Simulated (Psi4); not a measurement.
# MgH2O2 (Mg(OH)2) at PBE/def2-TZVP

What is the vertical ionisation energy of MgH2O2 (Mg(OH)2) at PBE/def2-TZVP? Input form: a Python script.

Program for the calculation: Psi4 1.11.

1 further run of the same task is left out (set aside as unsound or not needed).

## 1. The system as given

The species is MgH2O2 (5 atoms), meant as a singlet with charge 0. As SMILES, `[OH][Mg][OH]`. The shape comes from GFN1-xTB, which is rough for such elements, and wasn't checked as a minimum.

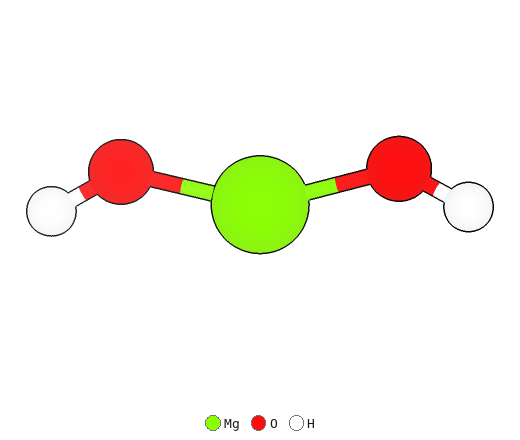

The structure, seen from a chosen angle (magnesium green, oxygen red, hydrogen white).

## 2. Energy and forces at PBE/def2-TZVP

h2mgo2.xyz reads:

```xyz
5
H2MgO2
Mg    -0.126980    -0.061620     0.000990
O      0.054010     0.529590     1.606500
H     -0.444210     0.525320     2.420220
O      0.417910    -0.288620    -1.615100
H      0.099270    -0.704670    -2.412610
```

job.py reads:

```python
import psi4

psi4.set_memory(1600000000)
psi4.set_num_threads(1)
psi4.set_output_file('psi4.out', False)

with open('h2mgo2.xyz') as f:
    atoms = ''.join(f.readlines()[2:])
geom = psi4.geometry('0 1\n' + atoms + 'symmetry c1\nno_reorient\nno_com')

psi4.set_options({
    'basis': 'def2-TZVP',
    'puream': True,
    'e_convergence': 1e-09,
    'd_convergence': 1e-08,
    'scf_type': 'pk',
    'dft_radial_points': 99,
    'dft_spherical_points': 590,
})

result, w = psi4.gradient("pbe", molecule=geom, return_wfn=True)
psi4.oeprop(w, "LOWDIN_CHARGES", "WIBERG_LOWDIN_INDICES", "DIPOLE", title="PBE")
print('gradient / Eh bohr^-1')
print(result.np.round(6))
print(f'energy = {w.energy():.10f} Eh')
```

Started as:

```sh
$ python job.py
```

psi4.out:

```text
[...]
  Running in c1 symmetry.
[...]
  Nuclear repulsion =   85.237252049415176
[...]
  Multiplicity = 1
[...]
  Nalpha       = 15
  Nbeta        = 15
[...]
    Number of basis functions: 106
[...]
   @RKS iter   1:  -350.86462711220094   -4.48395e-02   1.34249e-02 DIIS/ADIIS
[...]
   @RKS iter  12:  -351.58803006270415   -1.76215e-12   2.49844e-09 DIIS
[...]
    Orbital Energies [Eh]
    ---------------------
    Doubly Occupied:
       1A    -46.195265     2A    -18.694255     3A    -18.694209
       4A     -2.906977     5A     -1.701364     6A     -1.700175
       7A     -1.693880     8A     -0.841343     9A     -0.836292
      10A     -0.404114    11A     -0.386590    12A     -0.250423
      13A     -0.238161    14A     -0.238029    15A     -0.232122
[...]
  @RKS Final Energy:  -351.58803006270415
   => Energetics <=
    Nuclear Repulsion Energy =             85.2372520494151757
    One-Electron Energy =                -659.2152463678363574
    Two-Electron Energy =                 256.6731504544641211
    DFT Exchange-Correlation Energy =     -34.2831861987470248
    Empirical Dispersion Energy =           0.0000000000000000
    VV10 Nonlocal Energy =                  0.0000000000000000
    Total Energy =                       -351.5880300627041493
[...]
  -Total Gradient:
     Atom            X                  Y                   Z
    ------   -----------------  -----------------  -----------------
       1        0.005769987180     0.002856384122    -0.000174398481
       2       -0.000036588472    -0.009581124746    -0.030705445437
       3        0.001563832423    -0.001754747240    -0.008220725987
       4       -0.006954164255     0.006106125676     0.030962997577
       5       -0.000331495069     0.002379769427     0.008137375032
[...]
 Multipole Moments:
 ------------------------------------------------------------------------------------
     Multipole            Electronic (a.u.)      Nuclear  (a.u.)        Total (a.u.)
 ------------------------------------------------------------------------------------
 L = 1.  Multiply by 2.5417464519 to convert [e a0] to [Debye]
 Dipole X            :         -4.7878381            3.6030652           -1.1847728
 Dipole Y            :         -2.5064872            1.9066770           -0.5998103
 Dipole Z            :          0.1129017           -0.0931824            0.0197193
 Magnitude           :                                                    1.3280993
[...]
```

Standard output:

```text
gradient / Eh bohr^-1
[[ 5.7700e-03  2.8560e-03 -1.7400e-04]
 [-3.7000e-05 -9.5810e-03 -3.0705e-02]
 [ 1.5640e-03 -1.7550e-03 -8.2210e-03]
 [-6.9540e-03  6.1060e-03  3.0963e-02]
 [-3.3100e-04  2.3800e-03  8.1370e-03]]
energy = -351.5880300627 Eh
```

It took 13 s on 1 thread of Intel Xeon 6975P-C (Granite Rapids), shared host; peak memory 0.62 GiB.

## 3. The doublet cation, same level

h2mgo2.py reads:

```python
import psi4

psi4.set_memory('1600 MB')
psi4.set_num_threads(1)
psi4.set_output_file('h2mgo2.out', False)

mol = psi4.geometry("""
1 2
Mg
O 1 1.72045
H 2 0.954139 1 137.67913
O 1 1.720518 2 152.69447 3 -179.59905
H 4 0.95428 1 137.45684 2 179.49841
symmetry c1
no_reorient
no_com
""")

options = {'basis': 'def2-TZVP', 'reference': 'uks', 'puream': True, 'e_convergence': 1e-09, 'd_convergence': 1e-08, 'scf_type': 'pk', 'dft_radial_points': 99, 'dft_spherical_points': 590, 'maxiter': 200}
psi4.set_options(options)

result, w = psi4.gradient("pbe", return_wfn=True)
psi4.oeprop(w, "DIPOLE", "WIBERG_LOWDIN_INDICES", "MULLIKEN_CHARGES")
print('gradient / Eh bohr^-1')
print(result.np.round(6))
print(f'energy = {w.energy():.10f} Eh')
```

Started as:

```sh
$ python h2mgo2.py
```

h2mgo2.out:

```text
[...]
  Running in c1 symmetry.
[...]
  Nuclear repulsion =   85.237253651819884
[...]
  Multiplicity = 2
[...]
  Nalpha       = 15
  Nbeta        = 14
[...]
    Number of basis functions: 106
[...]
   @UKS iter   1:  -350.88505944452180   -6.52718e-02   9.46804e-03 DIIS/ADIIS
[...]
   @UKS iter  55:  -351.22696478930374   -1.36993e-11   5.55777e-09 DIIS
[...]
   @S^2 Observed:                7.537852948E-01
[...]
  @UKS Final Energy:  -351.22696478930374
   => Energetics <=
    Nuclear Repulsion Energy =             85.2372536518198842
    One-Electron Energy =                -650.7657853736943707
    Two-Electron Energy =                 248.2836034711157254
    DFT Exchange-Correlation Energy =     -33.9820365385449250
    Empirical Dispersion Energy =           0.0000000000000000
    VV10 Nonlocal Energy =                  0.0000000000000000
    Total Energy =                       -351.2269647893037359
[...]
  -Total Gradient:
     Atom            X                  Y                   Z
    ------   -----------------  -----------------  -----------------
       1        0.000193443778     0.019109023783     0.004550176556
       2        0.000013877245    -0.005032466604    -0.041658404823
       3       -0.000005041882     0.009947677153    -0.020181422877
       4       -0.000113661315    -0.023593084236     0.034884026348
       5       -0.000089048713    -0.000416050432     0.022409418347
[...]
 Multipole Moments:
 ------------------------------------------------------------------------------------
     Multipole            Electronic (a.u.)      Nuclear  (a.u.)        Total (a.u.)
 ------------------------------------------------------------------------------------
 L = 1.  Multiply by 2.5417464519 to convert [e a0] to [Debye]
 Dipole X            :         -0.0085401            0.0056511           -0.0028890
 Dipole Y            :         -0.8228770           -0.5035758           -1.3264527
 Dipole Z            :         -0.1999101           -0.1207866           -0.3206967
 Magnitude           :                                                    1.3646727
[...]
  Mulliken Charges: (a.u.)
   Center  Symbol    Alpha    Beta     Spin     Total
       1    MG     5.38696  5.39113 -0.00416  1.22191
       2     O     4.49845  3.98719  0.51126 -0.48564
       3     H     0.30815  0.31732 -0.00917  0.37453
       4     O     4.49828  3.98705  0.51123 -0.48533
       5     H     0.30815  0.31732 -0.00917  0.37453
   Total alpha = 15.00000, Total beta = 14.00000, Total charge =  1.00000
  Wiberg Bond Indices using Orthogonal Lowdin Orbitals:
  Total Bond Index:
[...]
```

The script printed:

```text
gradient / Eh bohr^-1
[[ 1.9300e-04  1.9109e-02  4.5500e-03]
 [ 1.4000e-05 -5.0320e-03 -4.1658e-02]
 [-5.0000e-06  9.9480e-03 -2.0181e-02]
 [-1.1400e-04 -2.3593e-02  3.4884e-02]
 [-8.9000e-05 -4.1600e-04  2.2409e-02]]
energy = -351.2269647893 Eh
```

Wall time 52 s (1 thread of Intel Xeon 6975P-C (Granite Rapids), shared host); peak memory 0.62 GiB.

## 4. What came out

At PBE/def2-TZVP:

| quantity | value |
| --- | --- |
| singlet MgH2O2: total energy | -351.58803 Eh |
| singlet MgH2O2: dipole moment | 3.38 D |
| singlet MgH2O2: HOMO energy | -6.32 eV |
| singlet MgH2O2: LUMO energy | -1.99 eV |
| singlet MgH2O2: HOMO–LUMO gap | 4.33 eV |
| singlet MgH2O2: largest force on an atom | 1.662 eV/Å |
| doublet cation: total energy | -351.22696 Eh |
| doublet cation: HOMO energy (highest over α and β) | -13.52 eV |
| doublet cation: LUMO energy (lowest over α and β) | -13.40 eV |
| doublet cation: ⟨S²⟩ | 0.754 |
| doublet cation: largest force on an atom | 2.166 eV/Å |
| vertical ionisation energy (to the doublet cation) | 9.825 eV |

**Reading.** Removing an electron at fixed nuclei costs 9.83 eV (227 kcal/mol). The largest force (singlet MgH2O2) is 1.66 eV/Å: the shape isn't a stationary point for this species at this level. −ε(HOMO) before ionisation, 6.32 eV, is 3.51 eV below this ionisation energy.
